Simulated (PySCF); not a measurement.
## Electronic structure of C$_{8}$H$_{14}$OSi (SMILES C1=C[Si]2(CC1)CCOCC2) in real space

```json
{"atom": "C", "x (Å)": "2.8342", "y (Å)": "0.3957", "z (Å)": "0.5961"}
{"atom": "C", "x (Å)": "1.7377", "y (Å)": "0.6114", "z (Å)": "1.3104"}
{"atom": "Si", "x (Å)": "0.2070", "y (Å)": "0.1710", "z (Å)": "0.3230"}
{"atom": "C", "x (Å)": "1.2463", "y (Å)": "-0.1545", "z (Å)": "-1.2519"}
{"atom": "C", "x (Å)": "2.7128", "y (Å)": "-0.1464", "z (Å)": "-0.7931"}
{"atom": "C", "x (Å)": "-0.7896", "y (Å)": "-1.3331", "z (Å)": "0.9425"}
{"atom": "C", "x (Å)": "-2.1350", "y (Å)": "-1.3693", "z (Å)": "0.2170"}
{"atom": "O", "x (Å)": "-2.8809", "y (Å)": "-0.1829", "z (Å)": "0.3429"}
{"atom": "C", "x (Å)": "-2.3975", "y (Å)": "0.8989", "z (Å)": "-0.4159"}
{"atom": "C", "x (Å)": "-1.1211", "y (Å)": "1.5260", "z (Å)": "0.1439"}
{"atom": "H", "x (Å)": "3.8354", "y (Å)": "0.5707", "z (Å)": "0.9682"}
{"atom": "H", "x (Å)": "1.7827", "y (Å)": "0.9831", "z (Å)": "2.3196"}
{"atom": "H", "x (Å)": "1.0902", "y (Å)": "0.6348", "z (Å)": "-1.9864"}
{"atom": "H", "x (Å)": "1.0103", "y (Å)": "-1.0934", "z (Å)": "-1.7488"}
{"atom": "H", "x (Å)": "3.3369", "y (Å)": "0.4388", "z (Å)": "-1.4734"}
{"atom": "H", "x (Å)": "3.1178", "y (Å)": "-1.1629", "z (Å)": "-0.7962"}
{"atom": "H", "x (Å)": "-0.2757", "y (Å)": "-2.2786", "z (Å)": "0.7757"}
{"atom": "H", "x (Å)": "-0.9759", "y (Å)": "-1.2487", "z (Å)": "2.0126"}
{"atom": "H", "x (Å)": "-1.9717", "y (Å)": "-1.5907", "z (Å)": "-0.8498"}
{"atom": "H", "x (Å)": "-2.7774", "y (Å)": "-2.1495", "z (Å)": "0.6371"}
{"atom": "H", "x (Å)": "-2.2220", "y (Å)": "0.5733", "z (Å)": "-1.4537"}
{"atom": "H", "x (Å)": "-3.2151", "y (Å)": "1.6266", "z (Å)": "-0.4163"}
{"atom": "H", "x (Å)": "-1.3479", "y (Å)": "1.9612", "z (Å)": "1.1164"}
{"atom": "H", "x (Å)": "-0.8132", "y (Å)": "2.3384", "z (Å)": "-0.5125"}
```

Geometry: GFN2-xTB.

Theory: PBE0/pcSseg-1, SCF density, gas phase, non-relativistic (PySCF 2.14.0).

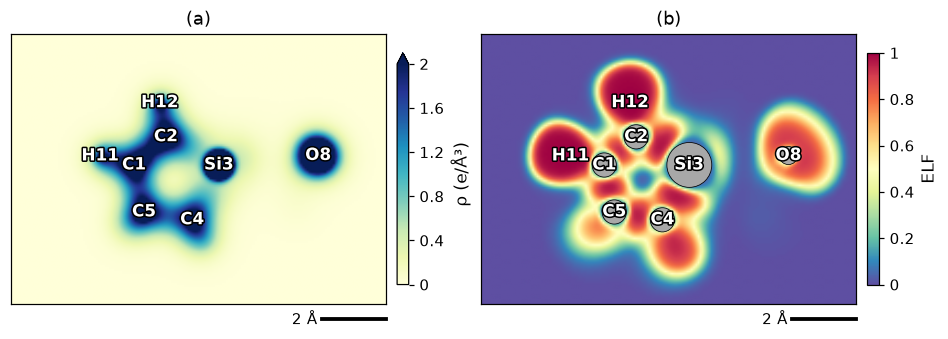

Figure 1. (a) total electron density; (b) ELF on the plane of atoms Si3, C2 and H12. Grey discs cover the atomic cores in the ELF map.

### Describe what can be read from this map.

The section cuts through C, Si, O and H sites. C–C (1.33 Å): ρ is about 2.3 e/Å³ halfway; the ELF peaks at about 0.90 between the atoms; a short, multiple covalent bond. C–Si (1.87 Å): the density is about 0.94 e/Å³ at the midpoint; the ELF peaks at about 0.95 between the atoms, as expected for a shared electron pair. C–H (1.08 Å): ρ at the midpoint is about 2 e/Å³; the ELF climbs to about 1 towards the hydrogen, as it does in any bond to H: an ordinary covalent bond to hydrogen. C–C (1.50 Å): ρ at the midpoint is about 1.7 e/Å³; the ELF peaks at about 0.95 between the atoms: a shared electron pair. C–C (1.54 Å): ρ is about 1.6 e/Å³ halfway; the ELF peaks at about 0.95 between the atoms; localised, covalent bonding. The ELF also peaks beside O8, away from the bonds: lone-pair regions.

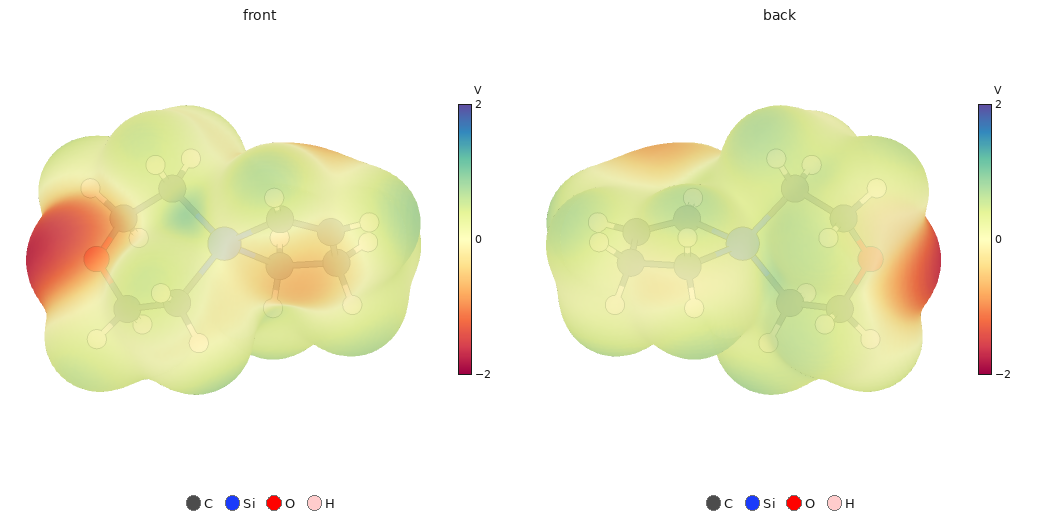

Figure 2. The electrostatic potential painted on the density surface at 0.002 e/bohr³, seen from the front and from behind; red is negative and blue positive.

### Which sites attract a positive test charge, and which a negative one?

A positive charge is drawn to the negative regions and a negative charge to the positive ones. The most negative region (about −1.6 V) lies over O8, the most positive (about +0.7 V) over Si3, H11, H17 and H24. O8 is a likely acceptor of a hydrogen bond.

### How polar is the molecule by this calculation?

Its dipole moment is 1.63 D.

The PBE0/pcSseg-1 NMR shielding run behind this (24 atoms in its input) took 2.3 min of wall time on one thread of Arm Neoverse N1, with a peak memory of 1.1 GiB. The host was shared with other jobs, which can slow a run.
